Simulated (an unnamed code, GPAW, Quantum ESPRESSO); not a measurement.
# ZrTi3Si8 (Zr on 25 % of the Ti sites, one arrangement): spectral function in the small cell's zone

Aim: the bands of ZrTi3Si8 (Zr on 25 % of the Ti sites, one arrangement) unfolded onto the small cell's zone, to see what the second element does to them.

Calculated with the unnamed code, Quantum ESPRESSO 7.5 and GPAW 26.7.0; DFT, PBE, plane-wave PAW, default files, scalar-relativistic, in the first sound run; inputs show where later runs differ.

The structure was built from a prototype and need not be the compound's stable phase.

### 1. The structure

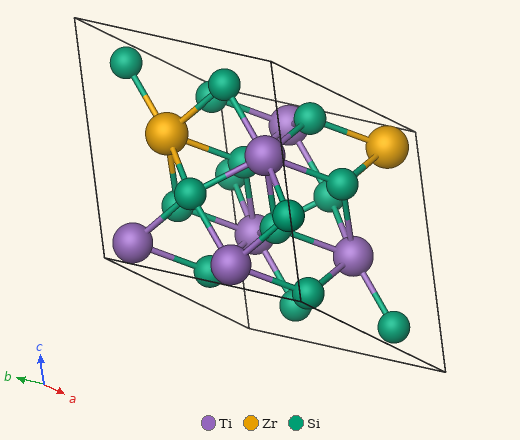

Start, viewed from a free direction; titanium purple, zirconium orange, silicon teal.

### 2. Relaxing the atoms

Atoms near a foreign or missing neighbour move off the ideal sites, so they are relaxed first.

input.yaml reads:

```yaml
crystal:
  lattice:
    - [-1.7870787688, -6.9113361512, 0.0]
    - [7.148315075, 0.0, 0.0]
    - [3.5741575375, 0.0, 7.183760955]
  atoms:
    - { symbol: Ti, position: [0.20623616, 0.98905904, 0.125] }
    - { symbol: Ti, position: [0.20623616, 0.48905904, 0.125] }
    - { symbol: Ti, position: [0.20623616, 0.23905904, 0.625] }
    - { symbol: Zr, position: [0.20623616, 0.73905904, 0.625] }
    - { symbol: Ti, position: [0.79376384, 0.26094096, 0.375] }
    - { symbol: Ti, position: [0.79376384, 0.76094096, 0.375] }
    - { symbol: Ti, position: [0.79376384, 0.51094096, 0.875] }
    - { symbol: Zr, position: [0.79376384, 0.01094096, 0.875] }
    - { symbol: Si, position: [0.50062964, 0.31265741, 0.125] }
    - { symbol: Si, position: [0.50062964, 0.81265741, 0.125] }
    - { symbol: Si, position: [0.50062964, 0.56265741, 0.625] }
    - { symbol: Si, position: [0.50062964, 0.06265741, 0.625] }
    - { symbol: Si, position: [0.49937036, 0.93734259, 0.375] }
    - { symbol: Si, position: [0.49937036, 0.43734259, 0.375] }
    - { symbol: Si, position: [0.49937036, 0.18734259, 0.875] }
    - { symbol: Si, position: [0.49937036, 0.68734259, 0.875] }
    - { symbol: Si, position: [0.8834971, 0.158374275, 0.125] }
    - { symbol: Si, position: [0.8834971, 0.658374275, 0.125] }
    - { symbol: Si, position: [0.8834971, 0.408374275, 0.625] }
    - { symbol: Si, position: [0.8834971, 0.908374275, 0.625] }
    - { symbol: Si, position: [0.1165029, 0.091625725, 0.375] }
    - { symbol: Si, position: [0.1165029, 0.591625725, 0.375] }
    - { symbol: Si, position: [0.1165029, 0.341625725, 0.875] }
    - { symbol: Si, position: [0.1165029, 0.841625725, 0.875] }
kpoints:
  mp_grid: { grid: [4, 6, 4] }
scf:
  occupations: { method: fermi_dirac, width: 0.05 }
  n_extra_bands: 25
hamiltonian:
  xc: pbe
  pseudopotentials: { kind: paw }
output:
  forces: true
relax:
  f_tol: 0.04
  max_steps: 40
```

On the command line:

```bash
> dft run input.yaml --threads 4 --pin off --max-ram 14336MiB --backend cpu --events-out ev --progress --plain --runs-dir out
```

Numbers of over 12 decimals in the logs are rounded to 6 here.

What it wrote:

```text
scf.n_extra_bands = 25 over 80 filled bands (N_el = 160.0): the run solves 105 bands
Engine: dft, aarch64-unknown-linux-gnu
Pseudopotentials: kind: paw
Pseudopotential: Ti, paw, valence charge 12, recommended cutoff 420 eV (normal), Ti.paw
Pseudopotential: Zr, paw, valence charge 12, recommended cutoff 420 eV (normal), Zr.paw
Pseudopotential: Si, paw, valence charge 4, recommended cutoff 420 eV (normal), Si.paw
Functional definition: PBE
  parameter kappa = 0.804
  parameter beta = 0.066725
  exchange = pbe_x(kappa = kappa, mu = beta*pi^2/3)
  correlation = pbe_c(beta = beta)
Crystal: 24 atoms, lattice volume = 354.909 Å³
Basis set: ecut = 420 eV, 6931 PW (Γ), exchange–correlation on 96×96×108 points (8 copies of the dense FFT grid, shifted against one another)
Bands: 105, of which v1, the nominal top of the filled ones, is band 80 counted from 1 (79 counted from 0)
Symmetry: 2 space group operations
Space group: P-1 (ITA 2), of the structure as read, at distance tolerance 7.1e-5 Å
k-points: 52 of 96
Non-local potential: Ti, projectors of the file, l = 0: 3, l = 1: 2, l = 2: 3, l = 3: 1
Non-local potential: Zr, projectors of the file, l = 0: 3, l = 1: 2, l = 2: 2, l = 3: 2
Non-local potential: Si, projectors of the file, l = 0: 2, l = 1: 2, l = 2: 2
PAW form: soft (Blöchl's): semilocal exchange-correlation on the pseudo side does not see the compensation charge
PAW one-centre angular grid: Ti, 590 points (default); XC on 64 Gauss nodes
PAW one-centre angular grid: Zr, 590 points (default); XC on 64 Gauss nodes
PAW one-centre angular grid: Si, 110 points (default); XC on 64 Gauss nodes
Initial density: superposition of atomic densities (neutral atoms: chi_scale 0, normalization atom), corrected by the library's trained network
Initial wavefunctions: pseudopotential atomic-orbital guess
Functional: x = pbe(κ = 0.804, μ = 0.219515), c = pbe(β = 0.066725)
SCF iter   1: F=—  HF=-33552.106504 eV  |F-HF|=—  |Δ(HF+E_count)|=         —  Δρ=5.01e-3  dr2=1.84e-1  ethr=1.77e-3  ⟨swp⟩=7.0  Hψ=24491  notcnv=0  defer=38
preconditioner: auto → Kerker (q_TF=auto, 2.389 Å⁻¹)  [metal: Δε(μ)=0.022 eV  Ē_g=6.437 eV  σ=0.050 eV  W_gap=0.11  n_scr=76 (ndim 8)  ℏωp=19.3 eV  f_vac=0.000  D(μ)=6.07/eV (n_scr^D=30)]
SCF iter   2: F=—  HF=-33552.090924 eV  |F-HF|=—  |Δ(HF+E_count)|=   1.56e-2  Δρ=2.30e-3  dr2=4.90e-2  ethr=1.15e-4  ⟨swp⟩=2.0  Hψ=7267  notcnv=0  defer=473
SCF iter   3: F=—  HF=-33552.086259 eV  |F-HF|=—  |Δ(HF+E_count)|=   4.66e-3  Δρ=4.47e-4  dr2=2.75e-3  ethr=3.06e-5  ⟨swp⟩=2.0  Hψ=5971  notcnv=0  defer=473
SCF iter   4: F=—  HF=-33552.086167 eV  |F-HF|=—  |Δ(HF+E_count)|=   9.25e-5  Δρ=1.20e-4  dr2=1.10e-4  ethr=1.72e-6  ⟨swp⟩=2.0  Hψ=6522  notcnv=0  defer=473
iter 5 did not close the SCF: its close was put off for the readings that it lacked (scf_convergence_deferred on its scf_iter line)
SCF iter   5: F=-33552.086151 eV  HF=-33552.086153 eV  |F-HF|=1.46e-6  |Δ(HF+E_count)|=   1.41e-5  Δρ=2.88e-5  dr2=3.67e-6  ethr=6.85e-8  ⟨swp⟩=2.0  Hψ=8761  notcnv=0  defer=478
SCF iter   6: F=-33552.086152 eV  HF=-33552.086152 eV  |F-HF|=7.28e-8  |Δ(HF+E_count)|=   3.04e-7  Δρ=5.92e-6  dr2=1.60e-7  ethr=2.29e-9  ⟨swp⟩=1.6  Hψ=13751  notcnv=0
SCF 1 converged in 6 iterations: F = -33552.086152 eV  dr2 = 1.60e-7
  greatest PAW one-centre occupation: 0.999 electrons in one spin orbital (limit 2), on the Ti atom at site 4 (counted from 0), in its partial waves of l = 0
relax step   1: F+E_penalty+E_count = -33552.08615242 eV  Δ(F+E_penalty+E_count) = +0.000e0 eV  max|allowed force component| = 5.464e-1 eV/Å  Δτ_max = 0.0000 Å  (6 SCF iters, dr2 threshold 4.00e-5 eV, accepted)
Initial density: handed on by an earlier stage of this run
Initial wavefunctions: those handed on with the density
iter 1 solved again at ethr=3.07e-4 eV; its pass at ethr=3.10e-3 eV (dr2=4.91e-1 eV) is discarded
SCF iter   1: F=—  HF=-33552.342156 eV  |F-HF|=—  |Δ(HF+E_count)|=         —  Δρ=6.78e-3  dr2=4.92e-1  ethr=3.07e-4  ⟨swp⟩=1.1  Hψ=17339  notcnv=0  defer=497
preconditioner: auto → Kerker (q_TF=auto, 2.389 Å⁻¹)  [metal: Δε(μ)=0.005 eV  Ē_g=6.463 eV  σ=0.050 eV  W_gap=0.02  n_scr=76 (ndim 8)  ℏωp=19.3 eV  f_vac=0.000  D(μ)=6.30/eV (n_scr^D=30)]
SCF iter   2: F=—  HF=-33552.297491 eV  |F-HF|=—  |Δ(HF+E_count)|=   4.47e-2  Δρ=3.52e-3  dr2=1.48e-1  ethr=3.07e-4  ⟨swp⟩=2.0  Hψ=5673  notcnv=0  defer=497
SCF iter   3: F=—  HF=-33552.277461 eV  |F-HF|=—  |Δ(HF+E_count)|=   2.00e-2  Δρ=4.10e-4  dr2=1.84e-3  ethr=9.23e-5  ⟨swp⟩=2.0  Hψ=6597  notcnv=0  defer=497
SCF iter   4: F=—  HF=-33552.277564 eV  |F-HF|=—  |Δ(HF+E_count)|=   1.03e-4  Δρ=1.29e-4  dr2=1.04e-4  ethr=1.15e-6  ⟨swp⟩=2.1  Hψ=7695  notcnv=0  defer=498
iter 5 did not close the SCF: its close was put off for the readings that it lacked (scf_convergence_deferred on its scf_iter line)
SCF iter   5: F=-33552.277545 eV  HF=-33552.277550 eV  |F-HF|=4.96e-6  |Δ(HF+E_count)|=   1.37e-5  Δρ=3.37e-5  dr2=7.64e-6  ethr=6.50e-8  ⟨swp⟩=2.4  Hψ=7753  notcnv=0  defer=498
SCF iter   6: F=-33552.277549 eV  HF=-33552.277549 eV  |F-HF|=1.55e-7  |Δ(HF+E_count)|=   1.04e-6  Δρ=7.67e-6  dr2=2.76e-7  ethr=4.78e-9  ⟨swp⟩=2.0  Hψ=16281  notcnv=0
SCF 2 converged in 6 iterations: F = -33552.277549 eV  dr2 = 2.76e-7
  greatest PAW one-centre occupation: 0.999 electrons in one spin orbital (limit 2), on the Ti atom at site 5 (counted from 0), in its partial waves of l = 0
relax step   2: F+E_penalty+E_count = -33552.27754904 eV  Δ(F+E_penalty+E_count) = -1.914e-1 eV  max|allowed force component| = 2.374e-1 eV/Å  Δτ_max = 0.0885 Å  (6 SCF iters, dr2 threshold 1.87e-5 eV, accepted)
SCF iter   1: F=—  HF=-33552.310752 eV  |F-HF|=—  |Δ(HF+E_count)|=         —  Δρ=2.06e-3  dr2=3.00e-2  ethr=2.77e-4  ⟨swp⟩=3.4  Hψ=10512  notcnv=0  defer=485
preconditioner: auto → Kerker (q_TF=auto, 2.389 Å⁻¹)  [metal: Δε(μ)=0.025 eV  Ē_g=6.477 eV  σ=0.050 eV  W_gap=0.13  n_scr=76 (ndim 8)  ℏωp=19.3 eV  f_vac=0.000  D(μ)=6.14/eV (n_scr^D=30)]
SCF iter   2: F=—  HF=-33552.307066 eV  |F-HF|=—  |Δ(HF+E_count)|=   3.69e-3  Δρ=1.11e-3  dr2=9.77e-3  ethr=1.87e-5  ⟨swp⟩=1.0  Hψ=6294  notcnv=0  defer=484
SCF iter   3: F=—  HF=-33552.305056 eV  |F-HF|=—  |Δ(HF+E_count)|=   2.01e-3  Δρ=1.20e-4  dr2=1.36e-4  ethr=6.11e-6  ⟨swp⟩=2.0  Hψ=6731  notcnv=0  defer=484
SCF iter   4: F=—  HF=-33552.305274 eV  |F-HF|=—  |Δ(HF+E_count)|=   2.18e-4  Δρ=3.93e-5  dr2=9.68e-6  ethr=8.50e-8  ⟨swp⟩=2.3  Hψ=7308  notcnv=0  defer=484
iter 5 did not close the SCF: its close was put off for the readings that it lacked (scf_convergence_deferred on its scf_iter line)
SCF iter   5: F=-33552.305272 eV  HF=-33552.305272 eV  |F-HF|=2.49e-7  |Δ(HF+E_count)|=   1.32e-6  Δρ=9.55e-6  dr2=4.48e-7  ethr=6.05e-9  ⟨swp⟩=2.0  Hψ=6900  notcnv=0  defer=484
SCF iter   6: F=-33552.305272 eV  HF=-33552.305272 eV  |F-HF|=7.70e-9  |Δ(HF+E_count)|=   7.93e-8  Δρ=1.92e-6  dr2=1.62e-8  ethr=2.80e-10  ⟨swp⟩=1.4  Hψ=14490  notcnv=0
SCF 3 converged in 6 iterations: F = -33552.305272 eV  dr2 = 1.62e-8
relax step   3: F+E_penalty+E_count = -33552.30527235 eV  Δ(F+E_penalty+E_count) = -2.772e-2 eV  max|allowed force component| = 1.074e-1 eV/Å  Δτ_max = 0.0237 Å  (6 SCF iters, dr2 threshold 3.52e-6 eV, accepted)
[...]
relax step   4: F+E_penalty+E_count = -33552.30674131 eV  Δ(F+E_penalty+E_count) = -1.469e-3 eV  max|allowed force component| = 1.974e-2 eV/Å  Δτ_max = 0.0064 Å  (6 SCF iters, dr2 threshold 2.18e-6 eV, accepted)
iter 1 solved again at ethr=3.92e-12 eV; its pass at ethr=3.10e-3 eV (dr2=6.27e-9 eV) is discarded
SCF iter   1: F=—  HF=-33552.306790 eV  |F-HF|=—  |Δ(HF+E_count)|=         —  Δρ=1.79e-6  dr2=7.91e-9  ethr=3.92e-12  ⟨swp⟩=2.1  Hψ=15506  notcnv=0  defer=485
preconditioner: auto → Kerker (q_TF=auto, 2.389 Å⁻¹)  [metal: Δε(μ)=0.029 eV  Ē_g=6.474 eV  σ=0.050 eV  W_gap=0.14  n_scr=76 (ndim 8)  ℏωp=19.3 eV  f_vac=0.000  D(μ)=6.15/eV (n_scr^D=30)]
iter 2 did not close the SCF: its close was put off for the readings that it lacked (scf_convergence_deferred on its scf_iter line)
SCF iter   2: F=-33552.306741 eV  HF=-33552.306741 eV  |F-HF|=4.37e-10  |Δ(HF+E_count)|=   4.88e-5  Δρ=8.46e-7  dr2=2.05e-9  ethr=3.92e-12  ⟨swp⟩=3.0  Hψ=11726  notcnv=0  defer=485
iter 3 did not close the SCF: its close was put off for the readings that it lacked (scf_convergence_deferred on its scf_iter line)
SCF iter   3: F=-33552.306741 eV  HF=-33552.306741 eV  |F-HF|=1.67e-10  |Δ(HF+E_count)|=  1.67e-10  Δρ=5.88e-7  dr2=9.96e-10  ethr=1.28e-12  ⟨swp⟩=1.0  Hψ=4973  notcnv=0  defer=485
iter 4 did not close the SCF: its close was put off for the readings that it lacked (scf_convergence_deferred on its scf_iter line)
SCF iter   4: F=-33552.306741 eV  HF=-33552.306741 eV  |F-HF|=0.00e0  |Δ(HF+E_count)|=  1.38e-10  Δρ=8.37e-8  dr2=1.90e-11  ethr=1.00e-12  ⟨swp⟩=2.0  Hψ=6947  notcnv=0  defer=485
iter 5 did not close the SCF: its close was put off for the readings that it lacked (scf_convergence_deferred on its scf_iter line)
SCF iter   5: F=-33552.306741 eV  HF=-33552.306741 eV  |F-HF|=7.28e-12  |Δ(HF+E_count)|=  7.28e-12  Δρ=7.91e-8  dr2=1.73e-11  ethr=1.00e-12  ⟨swp⟩=1.0  Hψ=4973  notcnv=0  defer=485
SCF iter   6: F=-33552.306741 eV  HF=-33552.306741 eV  |F-HF|=7.28e-12  |Δ(HF+E_count)|=    0.00e0  Δρ=3.81e-8  dr2=4.07e-12  ethr=1.00e-12  ⟨swp⟩=1.0  Hψ=10641  notcnv=0
SCF 5 converged in 6 iterations: F = -33552.306741 eV  dr2 = 4.07e-12
relax step   5: F+E_penalty+E_count = -33552.30674131 eV  Δ(F+E_penalty+E_count) = -7.130e-10 eV  max|allowed force component| = 1.974e-2 eV/Å  Δτ_max = 0.0000 Å  (6 SCF iters, accepted)
SCF converged after 6 iterations
Free energy (F): -33552.306741 eV
Harris-Foulkes:  -33552.306741 eV  (|F-HF|=7.28e-12)
Internal energy: -33552.255938 eV  (E = F + TS)
E sigma→0 (E₀):  -33552.281340 eV
Entropy (-TS):   -0.050804 eV (-2.117 meV/atom)
Fermi energy:    12.881475 eV
--- Per-component energies (eV) ---
  E_band       = -790.387365
  E_kinetic    = 2999.302730
  E_local      = -7746.670814  (includes V_loc(G=0)·N_el)
  E_nonlocal   = 618.014166
  E_hartree    = 3234.722086
  E_xc         = -1820.650033
  E_vxc        = -1901.820386  (∫ρ·V_xc dr)
  E_paw        = -20399.370453  (= ΣΔE_a)
  E_vpaw       = -1228.658071  (= ΣTr[D̂ρ^β])
  E_aug_tail   = 0.000896  (compensation charges beyond the density's cutoff)
  E_ewald      = -10437.604517
  E_smearing   = -0.050804  (= −TS)
  E_closure    = 0.000000  (closes the sum)
  Σ components = -33552.306741   (vs F -33552.306741, Δ=0.00e0)
--- Forces (eV/Å), atoms counted from 1 ---
  atom   1  Ti    -0.00005931    -0.00719351     0.00939968
  atom   2  Ti    -0.00104560    -0.00812282    -0.00566417
  atom   3  Ti    -0.00199056    -0.01510593    -0.00207786
  atom   4  Zr    -0.00134714    -0.01488925    -0.00197823
  atom   5  Ti     0.00104560     0.00812282     0.00566417
  atom   6  Ti     0.00005931     0.00719351    -0.00939968
  atom   7  Ti     0.00199056     0.01510593     0.00207786
  atom   8  Zr     0.00134714     0.01488925     0.00197823
  atom   9  Si     0.00388648    -0.00277359    -0.00552757
  atom  10  Si     0.00376463     0.00203570     0.00658488
  atom  11  Si    -0.00059301     0.00076594     0.00255194
  atom  12  Si     0.01973977     0.00338589    -0.01368727
  atom  13  Si    -0.00376463    -0.00203570    -0.00658488
  atom  14  Si    -0.00388648     0.00277359     0.00552757
  atom  15  Si     0.00059301    -0.00076594    -0.00255194
  atom  16  Si    -0.01973977    -0.00338589     0.01368727
  atom  17  Si     0.00131568    -0.00141712    -0.00178074
  atom  18  Si    -0.00327842    -0.00481751     0.00134991
  atom  19  Si    -0.00000978     0.00989122    -0.00839208
  atom  20  Si    -0.00139481     0.01402290    -0.00662388
  atom  21  Si     0.00327842     0.00481751    -0.00134991
  atom  22  Si    -0.00131568     0.00141712     0.00178074
  atom  23  Si     0.00000978    -0.00989122     0.00839208
  atom  24  Si     0.00139481    -0.01402290     0.00662388
  max |Σ_I F_I| component: 3.25e-18 eV/Å
--- Relaxed structure (5 steps of the walk, 5 accepted, 0 SCFs on fresh bases) ---
  F+E_penalty+E_count = -33552.30674131 eV   max|allowed force component| = 1.974e-2 eV/Å
  atoms:
    - { symbol: Ti, position: [0.207648, 0.988014, 0.129144] }
    - { symbol: Ti, position: [0.208804, 0.490058, 0.122651] }
    - { symbol: Ti, position: [0.207934, 0.240232, 0.624838] }
    - { symbol: Zr, position: [0.205515, 0.739242, 0.622947] }
    - { symbol: Ti, position: [0.791196, 0.259942, 0.377349] }
    - { symbol: Ti, position: [0.792352, 0.761986, 0.370856] }
    - { symbol: Ti, position: [0.792066, 0.509768, 0.875162] }
    - { symbol: Zr, position: [0.794485, 0.010758, 0.877053] }
    - { symbol: Si, position: [0.500338, 0.311765, 0.126193] }
    - { symbol: Si, position: [0.493965, 0.809738, 0.127946] }
    - { symbol: Si, position: [0.507085, 0.561452, 0.623654] }
    - { symbol: Si, position: [0.499708, 0.068451, 0.621949] }
    - { symbol: Si, position: [0.506035, 0.940262, 0.372054] }
    - { symbol: Si, position: [0.499662, 0.438235, 0.373807] }
    - { symbol: Si, position: [0.492915, 0.188548, 0.876346] }
    - { symbol: Si, position: [0.500292, 0.681549, 0.878051] }
    - { symbol: Si, position: [0.882872, 0.163419, 0.129562] }
    - { symbol: Si, position: [0.883181, 0.649014, 0.128812] }
    - { symbol: Si, position: [0.884504, 0.413749, 0.620460] }
    - { symbol: Si, position: [0.883897, 0.907799, 0.620729] }
    - { symbol: Si, position: [0.116819, 0.100986, 0.371188] }
    - { symbol: Si, position: [0.117128, 0.586581, 0.370438] }
    - { symbol: Si, position: [0.115496, 0.336251, 0.879540] }
    - { symbol: Si, position: [0.116103, 0.842201, 0.879271] }
```

It took 2.2 min on 4 threads of Arm Neoverse V1, shared host; peak memory 2.1 GiB; 8.7 min of CPU time.

The steps of the relaxation:

```
step  energy less that of the first step (eV)  largest force component (eV/Å)
   1                                   0.0000                          0.5464
   2                                  -0.1914                          0.2374
   3                                  -0.2191                          0.1074
   4                                  -0.2206                          0.0197
   5                                  -0.2206                          0.0197
```

Forces are held to the 2 operations that the run works with; a distortion that breaks them can't arise in this run.

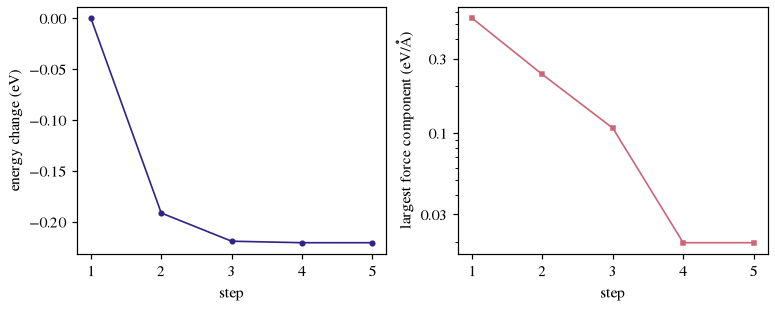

Energy and largest force along the relaxation.

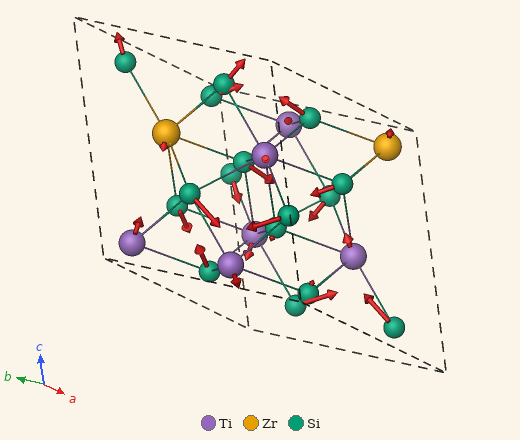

Displacements in the relaxation, exaggerated; the longest in the cell stands for 0.06 Å.

The atoms that moved most (Å):

```
atom      dx      dy      dz  length
Si17   0.053   0.004   0.033   0.063
Si22  -0.053  -0.004  -0.033   0.063
Si18  -0.053   0.002   0.027   0.059
Si21   0.053  -0.002  -0.027   0.059
Si11  -0.025  -0.045  -0.010   0.052
Si15   0.025   0.045   0.010   0.052
Si13  -0.002  -0.046  -0.021   0.051
Si10   0.002   0.046   0.021   0.051
```

The relaxed structure:

```cif
data_structure
_symmetry_space_group_name_H-M 'P 1'
_symmetry_Int_Tables_number 1
_cell_length_a 7.1386
_cell_length_b 7.1483
_cell_length_c 8.0238
_cell_angle_alpha 63.548
_cell_angle_beta 96.403
_cell_angle_gamma 104.498
_cell_volume 354.91
loop_
_atom_site_label
_atom_site_type_symbol
_atom_site_fract_x
_atom_site_fract_y
_atom_site_fract_z
_atom_site_occupancy
Ti1 Ti 0.20765 0.98801 0.12914 1
Ti2 Ti 0.20880 0.49006 0.12265 1
Ti3 Ti 0.20793 0.24023 0.62484 1
Zr4 Zr 0.20551 0.73924 0.62295 1
Ti5 Ti 0.79120 0.25994 0.37735 1
Ti6 Ti 0.79235 0.76199 0.37086 1
Ti7 Ti 0.79207 0.50977 0.87516 1
Zr8 Zr 0.79449 0.01076 0.87705 1
Si9 Si 0.50034 0.31176 0.12619 1
Si10 Si 0.49396 0.80974 0.12795 1
Si11 Si 0.50708 0.56145 0.62365 1
Si12 Si 0.49971 0.06845 0.62195 1
Si13 Si 0.50604 0.94026 0.37205 1
Si14 Si 0.49966 0.43824 0.37381 1
Si15 Si 0.49292 0.18855 0.87635 1
Si16 Si 0.50029 0.68155 0.87805 1
Si17 Si 0.88287 0.16342 0.12956 1
Si18 Si 0.88318 0.64901 0.12881 1
Si19 Si 0.88450 0.41375 0.62046 1
Si20 Si 0.88390 0.90780 0.62073 1
Si21 Si 0.11682 0.10099 0.37119 1
Si22 Si 0.11713 0.58658 0.37044 1
Si23 Si 0.11550 0.33625 0.87954 1
Si24 Si 0.11610 0.84220 0.87927 1
```

This step gave:

- free energy: -33552.3067 eV
- energy at zero smearing: -33552.2813 eV
- smearing term TS: 0.05080 eV
- Fermi energy: 12.88 eV
- symmetry operations: 2

The relaxation ends 9.2 meV an atom lower, with a largest force component of 0.020 eV/Å.

(Continued in part 2 of 6.)

[Logs are printed without paths, hosts, clocks, repeated set-up lines and the standing remarks that a program may print on its own settings, such as how far it seeks lower states.]

[Hosts, paths, dates, database ids (printed as entryN), source tags and the programs' standing remarks are cut or masked in the printed files.]

[Maps of the electrostatic potential energy from the unnamed code leave out the sawtooth potential of an applied field or a dipole correction, so their vacuum need not be flat; work functions include it.]
